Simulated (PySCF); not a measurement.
C7H3ClO3 (SMILES C#CC1=C(CCl)C(=O)OC1=O)

Input file:

```
{"job": {"kind": "nmr", "xc": "PBE0", "basis": "pcSseg-1"}, "charge": 0, "multiplicity": 1}
C      2.900614     0.581745    -0.348610
C      1.710015     0.611112    -0.179040
C      0.328357     0.650108     0.016537
C     -0.556770    -0.359850     0.158540
C     -0.358217    -1.822403     0.098284
Cl    -0.248143    -2.307512    -1.635486
C     -1.901977     0.246789     0.337158
O     -2.948328    -0.292623     0.511455
O     -1.753047     1.613286     0.291402
C     -0.435979     1.939443     0.103068
O     -0.038482     3.056292     0.033556
H      3.939317     0.559327    -0.497955
H     -1.214133    -2.347255     0.521581
H      0.576096    -2.128932     0.567344
```

Command:

```sh
OMP_NUM_THREADS=1 python probes_run.py task.json out
```

Geometry: GFN2-xTB.

These are results of PBE0/pcSseg-1, SCF density, gas phase, non-relativistic (PySCF), not measurements.

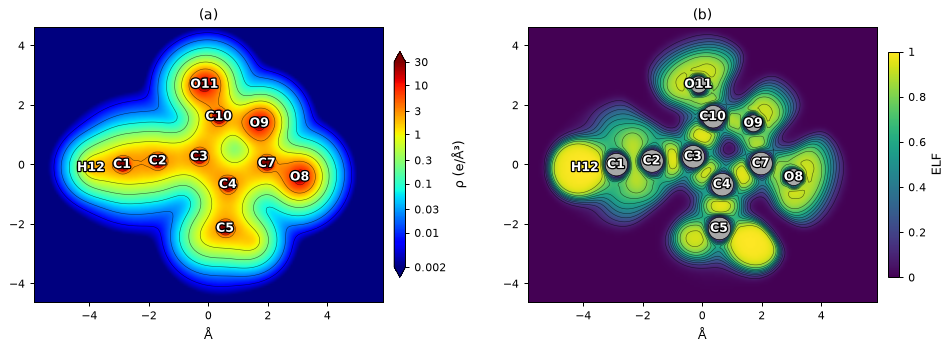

Figure 1. (a) total electron density; (b) electron localisation function on the plane of atoms O9, C10 and O11. Grey discs cover the atomic cores in the ELF map.

**Interpret the plot.**

The plane passes through C, O and H nuclei. C–O (1.19 Å): ρ is about 3.5 e/Å³ halfway; the ELF peaks at about 0.85 between the atoms: a multiple bond. C–C (1.20 Å): the density is about 2.7 e/Å³ at the midpoint; the ELF peaks at about 0.85 between the atoms; a multiple bond. C–H (1.05 Å): ρ is about 2.2 e/Å³ halfway; the ELF climbs to about 1 towards the hydrogen, as it does in any bond to H; a covalent bond by its length. C–C (1.35 Å): the density is about 2.2 e/Å³ at the midpoint; the ELF peaks at about 0.95 between the atoms: a covalent bond. C–O (1.37 Å): ρ at the midpoint is about 2.3 e/Å³, with its minimum of 2 e/Å³ about 0.5 Å from C; the ELF peaks at about 0.90 between the atoms: a polar covalent bond. The ELF also peaks beside O8, O9 and O11, away from the bonds: lone-pair regions.

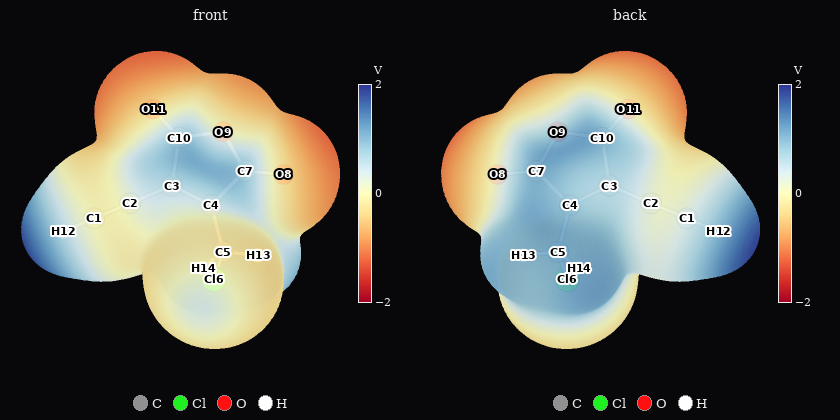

Figure 2. The molecular electrostatic potential painted on the density surface at 0.001 e/bohr³, seen from the front and from behind; red is negative and blue positive.

**Describe the electrostatic potential map.**

The most negative region (about −1.2 V) lies over O8 and O11, the most positive (about +1.8 V) over H12. Cl6 shows a σ-hole: about +0.3 V at the tip opposite its bond, against about −0.2 V on its flanks.

Timing: the PBE0/pcSseg-1 NMR shielding run behind this (14 atoms in its input) took 79 s of wall time on one thread of Arm Neoverse N1, with a peak memory of 0.94 GiB. The host was shared with other jobs.
